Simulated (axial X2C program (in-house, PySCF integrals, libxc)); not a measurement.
# All-electron X2C curves of ScCa

What are the state, bond length, wavenumber and bond energy of ScCa, and what does spin–orbit coupling change?

Program: an in-house X2C program for linear molecules on PySCF integrals. Level of theory: all-electron X2C, Sc dyall-cv3z, Ca dyall-cv3z. These are calculated values, not measurements.

## (1) The job

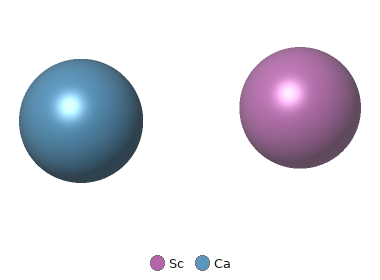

The two atoms at 3.190 Å (scandium pink, calcium blue).

task.json reads:

```json
{"zs": [21, 20], "q": 0, "bas": ["dyall-cv3z", "dyall-cv3z"], "levels": ["PBE0", "HF", "LDA"], "cc": true, "r0": 3.19, "thr": -1.0, "nmax": 90, "npts": 10, "nst": 2, "ntry": 6}
```

Keys: zs atomic numbers; q charge; bas basis sets; levels methods (HF also brings MP2); cc coupled cluster on or off; r0 starting distance in Å; thr threshold in hartree for freezing inner shells (an s shell follows its p shell); nmax most natural virtual spinors; npts points asked for on the curve; nst determinants followed; ntry starts of the search.

The run is started by

```bash
$ python so2c.py task.json out
```

Spin-free means the one-electron spin-free X2C Hamiltonian; two-component (2c) means X2C with spin–orbit coupling and atomic mean-field two-electron Coulomb and Gaunt terms. Basis: Sc dyall-cv3z contracted to [10s11p7d5f2g], Ca dyall-cv3z contracted to [11s12p6d4f]; Gaussian nuclei, density fitting. Masses: Sc 44.956 u, Ca 39.963 u.

Notation: σ, π±, δ± give the projection m of an orbital's angular momentum (0, ±1, ±2), α and β its spin, Λ and M_S the sums; ω is the projection of a spinor's total angular momentum and Ω the sum. Logs are in hartree.

The results follow Hamiltonian by Hamiltonian and level by level.

## (2) State search with PBE0

PBE0 moves the distance from 3.190 Å to 3.083 Å and compares determinants there.

Spin-free determinants:

```tsv
ΔE (eV)	state	open shells
0.00	M_S = 1/2, Λ = 0	beyond closed shells: σβ, π+α, π-α
0.02	M_S = 3/2, Λ = 0	beyond closed shells: σα, π+α, π-α
0.32	M_S = 1/2, Λ = 1	beyond closed shells: π+α
0.35	M_S = 3/2, Λ = 1	beyond closed shells: 2 × σα, π+α
0.50	M_S = 1/2, Λ = 0	beyond closed shells: σα
0.56	M_S = 1/2, Λ = 2	beyond closed shells: σα, π+α, π+β
0.56	M_S = 1/2, Λ = 0	beyond closed shells: σα, π+β, π-α
```

Two-component determinants:

```tsv
ΔE (eV)	state	open shells
0.00	Ω = 1/2	excess of +ω over −ω: 2 × ω = -1/2, ω = 3/2
0.02	Ω = 3/2	excess of +ω over −ω: ω = 3/2
0.32	Ω = 1/2	excess of +ω over −ω: ω = 1/2
0.36	Ω = 5/2	excess of +ω over −ω: 2 × ω = 1/2, ω = 3/2
0.41	Ω = 3/2	excess of +ω over −ω: 3 × ω = 1/2
0.50	Ω = 9/2	excess of +ω over −ω: ω = 1/2, ω = 3/2, ω = 5/2
0.57	Ω = 1/2	excess of +ω over −ω: ω = 1/2
```

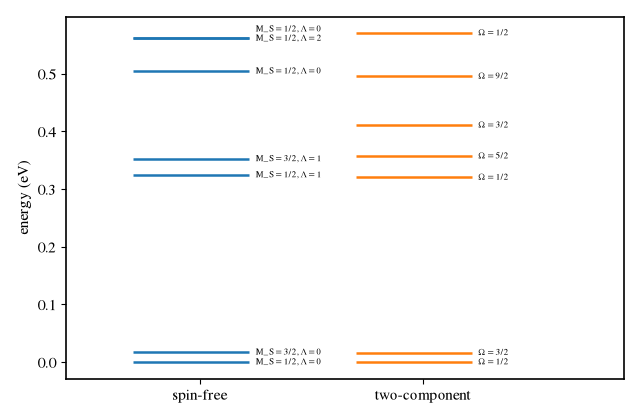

The determinants found, each set from its own lowest.

## (3) PBE0, spin-free

State followed: M_S = 1/2, Λ = 0 (beyond closed shells: σβ, π+α, π-α). The scan is laid around 3.027 Å, a first estimate of the minimum, and this SCF restarts from the orbitals of the search.

Output at 3.027 Å:

```text
spin-free X2C-1e  PBE0
basis functions 236  fitting functions 1028  grid points 5807
iter        total energy     max residual
   1      -1442.601404857     4.95e+00
   2      -1443.487772992     3.46e+00
   3      -1444.137048059     8.18e-01
   4      -1444.262927689     9.12e-01
   5      -1444.281958640     3.14e-01
   6      -1444.296817090     2.03e-01
   7      -1444.300320383     8.58e-02
   8      -1444.301247804     4.53e-02
   9      -1444.301524020     1.75e-02
  10      -1444.301622511     9.12e-03
  11      -1444.301683137     5.32e-03
  12      -1444.301714336     2.18e-03
  13      -1444.301727413     8.80e-04
  14      -1444.301732145     6.38e-04
  15      -1444.301734194     3.31e-04
  16      -1444.301735150     2.06e-04
  17      -1444.301735542     2.33e-04
  18      -1444.301735668     1.08e-04
  19      -1444.301735715     6.24e-05
  20      -1444.301735735     5.05e-05
  21      -1444.301735743     2.25e-05
  22      -1444.301735748     1.75e-05
converged
one-electron -2124.35599892  Coulomb 681.90312695  exact exchange -18.46095293  xc functional -56.81190443  nuclear repulsion 73.42399359
```

Along the bond, energies from the lowest point:

```tsv
R (Å)	E (eV)	μ (D)	HOMO (eV)	LUMO (eV)	iterations
2.845	0.0553	0.28	-3.64	-1.90	38
2.936	0.0126	0.36	-3.67	-1.94	36
3.027	0.0000	0.45	-3.70	-1.98	22
3.133	0.0162	0.56	-3.73	-2.04	33
3.239	0.0586	0.68	-3.75	-2.09	29
3.375	0.1411	0.83	-3.61	-2.15	27
```

Dipoles are positive if Ca is the positive end.

Outer orbitals at the reference distance:

| symmetry | occupied | ε (eV) | atomic character |
| --- | --- | --- | --- |
| π+α | yes | -35.27 | 100% Sc p |
| π-α | yes | -35.27 | 100% Sc p |
| σα | yes | -35.26 | 99% Sc p |
| π-β | yes | -34.36 | 100% Sc p |
| π+β | yes | -34.36 | 100% Sc p |
| σβ | yes | -33.64 | 99% Sc p |
| π-α | yes | -29.76 | 99% Ca p |
| π+α | yes | -29.76 | 99% Ca p |
| σα | yes | -29.71 | 99% Ca p |
| π-β | yes | -29.69 | 99% Ca p |
| π+β | yes | -29.69 | 99% Ca p |
| σβ | yes | -29.58 | 99% Ca p |
| σα | yes | -5.48 | 42% Sc s, 34% Ca s, 11% Ca p |
| σβ | yes | -4.85 | 47% Sc s, 46% Ca s |
| π+α | yes | -4.00 | 71% Sc d, 13% Ca d, 8% Ca p |
| π-α | yes | -4.00 | 71% Sc d, 13% Ca d, 8% Ca p |
| σβ | yes | -3.70 | 30% Ca p, 27% Sc p, 20% Sc s |
| σα | no | -1.98 | 29% Sc p, 24% Ca s, 23% Ca p |
| π+β | no | -1.22 | 53% Ca p, 43% Sc p, 2% Sc d |
| π-β | no | -1.22 | 53% Ca p, 43% Sc p, 2% Sc d |
| π-α | no | -1.09 | 51% Sc p, 26% Ca p, 20% Sc d |

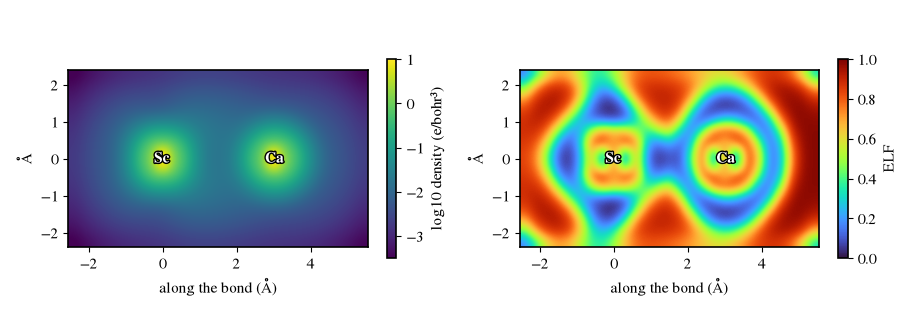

PBE0 fields in a plane through the axis, from a grid of 0.3 Å; Sc lies at z = 0 and Ca at z = 3.027 Å; the ELF is damped to zero where the density is low.

Re = 3.025 Å, ωe = 196.6 cm⁻¹, Be = 0.0871 cm⁻¹, De = 0.172 eV, μ = 0.45 D. ⟨S²⟩ = 1.88 against 0.75 for a pure state, so this determinant mixes spins.

## (4) HF, spin-free

The SCF at the reference distance of 3.027 Å:

```text
spin-free X2C-1e  HF
basis functions 236  fitting functions 1028  grid points 5807
iter        total energy     max residual
   1      -1442.872690099     1.82e-01
   2      -1442.899119686     9.23e-03
   3      -1442.904390501     2.66e-02
   4      -1442.906343434     1.18e-02
   5      -1442.907117097     2.28e-03
   6      -1442.907475712     5.33e-03
   7      -1442.907641310     3.07e-03
   8      -1442.907715133     6.50e-04
   9      -1442.907735897     7.38e-04
  10      -1442.907740640     3.90e-04
  11      -1442.907741646     7.00e-05
  12      -1442.907741847     5.68e-05
  13      -1442.907741881     3.02e-05
  14      -1442.907741887     4.45e-06
  15      -1442.907741888     4.69e-06
  16      -1442.907741888     2.52e-06
converged
one-electron -2122.07340005  Coulomb 679.61618066  exact exchange -73.87451608  xc functional 0.00000000  nuclear repulsion 73.42399359
```

No constants are quoted: the lowest point is the long end of the scan.

## (5) LDA, spin-free

Output at 3.027 Å:

```text
spin-free X2C-1e  LDA
basis functions 236  fitting functions 1028  grid points 5807
iter        total energy     max residual
   1      -1440.837427598     4.95e-01
   2      -1440.853176119     8.11e-03
   3      -1440.853627703     2.36e-02
   4      -1440.853837676     7.79e-03
   5      -1440.853954162     4.54e-03
   6      -1440.853974144     1.43e-03
   7      -1440.853980414     7.60e-04
   8      -1440.853983716     6.90e-04
   9      -1440.853984610     1.35e-04
  10      -1440.853984880     2.26e-04
  11      -1440.853984941     1.97e-05
  12      -1440.853984947     9.20e-06
converged
one-electron -2124.62901978  Coulomb 682.09804209  exact exchange 0.00000000  xc functional -71.74700085  nuclear repulsion 73.42399359
```

Re = 2.962 Å, ωe = 199.2 cm⁻¹, Be = 0.09085 cm⁻¹, De = 0.673 eV, μ = 0.43 D. ⟨S²⟩ = 1.79 against 0.75 for a pure state, so this determinant mixes spins.

## (6) MP2 and beyond, spin-free

Correlated methods: 5 electrons correlated (frozen shells, counted by type: Sc 3 s, 2 p; Ca 3 s, 2 p), 355 virtual spinors in MP2, 90 natural virtuals in coupled cluster.

Output of the correlated part at 3.027 Å:

```text
correlated 5  virtual 355  natural virtual 90  E(MP2) -0.043056231  MP2 remainder -0.001343580
iter   CCSD correlation   residual
   1     -0.052848914   1.61e-01
   2     -0.063021467   9.52e-02
   3     -0.065695008   4.10e-02
   4     -0.066998486   1.97e-02
   5     -0.067138108   1.13e-02
   6     -0.067329116   6.19e-03
   7     -0.067405187   2.74e-03
   8     -0.067378316   1.13e-03
   9     -0.067383070   4.99e-04
  10     -0.067387041   2.57e-04
  11     -0.067388203   1.19e-04
  12     -0.067386222   6.18e-05
  13     -0.067386492   2.93e-05
  14     -0.067386796   1.25e-05
  15     -0.067386827   5.68e-06
  16     -0.067386743   2.42e-06
  17     -0.067386712   9.65e-07
  18     -0.067386713   4.07e-07
(T) -0.004199038  T1 0.1053  D1 0.1949  max T2 0.167
```

T1 in the output is the amplitude norm over the root of the electron number; divide by √2 for the Lee–Taylor value.

MP2: No constants are quoted: the reference changes its character somewhere along the scan, so the fit is set aside.

CCSD: No constants are quoted: the reference changes its character somewhere along the scan, so the fit is set aside.

CCSD(T): No constants are quoted: the reference changes its character somewhere along the scan, so the fit is set aside.

## (7) A higher determinant, spin-free

State: M_S = 3/2, Λ = 0 (beyond closed shells: σα, π+α, π-α).

Output at the reference distance:

```text
spin-free X2C-1e  PBE0
basis functions 236  fitting functions 1028  grid points 5807
iter        total energy     max residual
   1      -1442.599190585     5.06e+00
   2      -1443.481515507     3.55e+00
   3      -1444.134689171     7.62e-01
   4      -1444.247385563     9.49e-01
   5      -1444.285553715     3.53e-01
   6      -1444.291401606     2.76e-01
   7      -1444.299942710     5.71e-02
   8      -1444.300323468     6.79e-02
   9      -1444.300635586     1.20e-02
  10      -1444.300724837     4.03e-03
  11      -1444.300767196     4.51e-03
  12      -1444.300787276     1.71e-03
  13      -1444.300795287     1.17e-03
  14      -1444.300799774     5.68e-04
  15      -1444.300801469     5.73e-04
  16      -1444.300803018     3.12e-04
  17      -1444.300803660     1.99e-04
  18      -1444.300803906     1.37e-04
  19      -1444.300804031     9.60e-05
  20      -1444.300804084     6.05e-05
  21      -1444.300804108     3.15e-05
  22      -1444.300804123     3.91e-05
  23      -1444.300804130     2.73e-05
  24      -1444.300804132     7.71e-06
converged
one-electron -2124.66161153  Coulomb 682.21355543  exact exchange -18.45888456  xc functional -56.81785706  nuclear repulsion 73.42399359
```

```tsv
R (Å)	E above the lowest PBE0 point (eV)
2.845	0.101
2.936	0.050
3.027	0.025
3.133	0.025
3.239	0.047
3.375	0.100
```

Re = 3.081 Å, ωe = 173.8 cm⁻¹, Be = 0.08396 cm⁻¹, μ = 0.03 D. Te = 0.02 eV.

## (8) The spin-free curves together

Energy (eV) of the followed determinant, spin-free, from each level's lowest point:

```tsv
R (Å)	PBE0	HF (jumps)	MP2 (its reference jumps)	CCSD (its reference jumps)	CCSD(T) (its reference jumps)	LDA
2.845	0.055	0.308	0.128	0.149	0.157	0.022
2.936	0.013	0.230	0.052	0.066	0.072	0.000
3.027	0.000	0.189	0.011	0.019	0.022	0.005
3.133	0.016	0.179	0.000	0.000	0.000	0.039
3.239	0.059	0.203	0.020	0.013	0.010	0.095
3.375	0.141	0.000	0.065	0.064	0.079	0.191
```

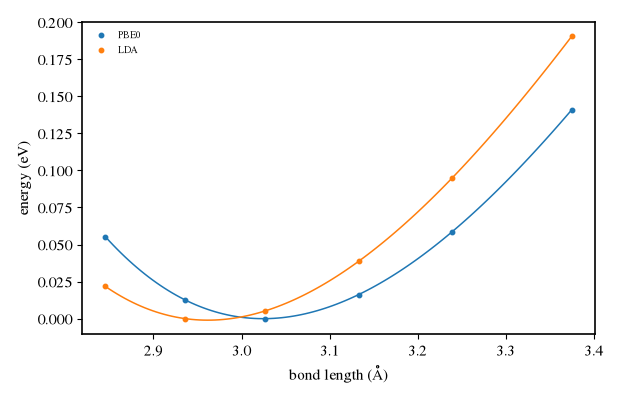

Curves of the followed state, spin-free, each from its own lowest point. Left out: HF, MP2, CCSD, CCSD(T).

(Continued in part 2 of 2.)

Run times: 13 timed runs behind this (inputs of 2 atoms) took 5.6 to 86 s of wall time each (median 12 s), on one thread of Intel Xeon at 2.6 GHz (Ice Lake). The hosts were shared with other jobs.
